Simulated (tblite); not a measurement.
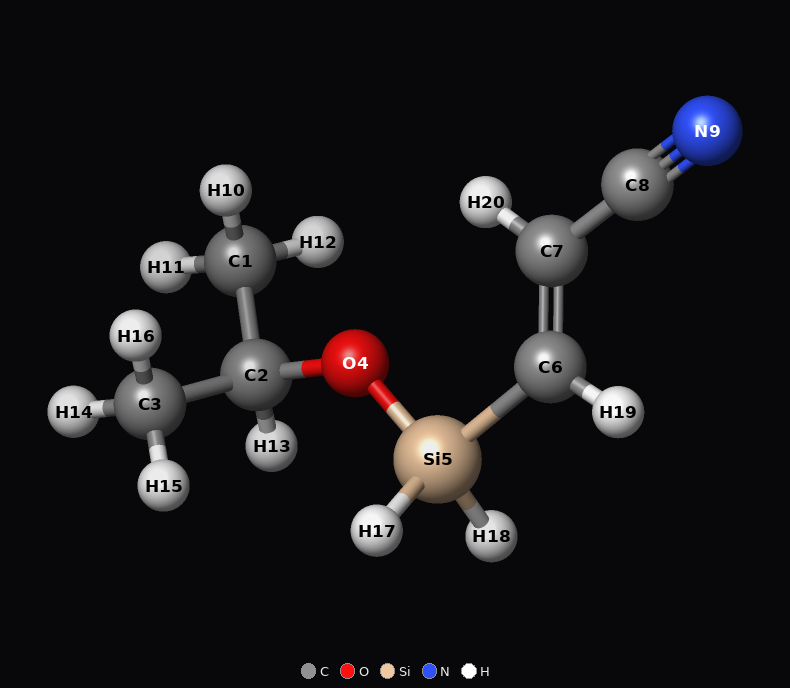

Atoms carry their numbers in the input. The geometry was computed by an optimisation with GFN2-xTB. A GFN2-xTB frequency run at this geometry shows a minimum.

Which atoms are bonded, and how long are the bonds? Leave out bonds to hydrogen.

```json
{"bond": "C1–C2", "length (Å)": "1.526", "order": "single"}
{"bond": "C2–C3", "length (Å)": "1.525", "order": "single"}
{"bond": "C2–O4", "length (Å)": "1.406", "order": "single"}
{"bond": "O4–Si5", "length (Å)": "1.612", "order": "single"}
{"bond": "Si5–C6", "length (Å)": "1.878", "order": "single"}
{"bond": "C6–C7", "length (Å)": "1.334", "order": "double"}
{"bond": "C7–C8", "length (Å)": "1.407", "order": "single"}
{"bond": "C8–N9", "length (Å)": "1.148", "order": "triple"}
```

Timing: the GFN2-xTB harmonic vibrations run behind this (20 atoms in its input) took 0.68 s on one thread of Intel Xeon 6975P-C, with a peak memory of 0.18 GiB. The host was shared with other jobs, which can slow a run.
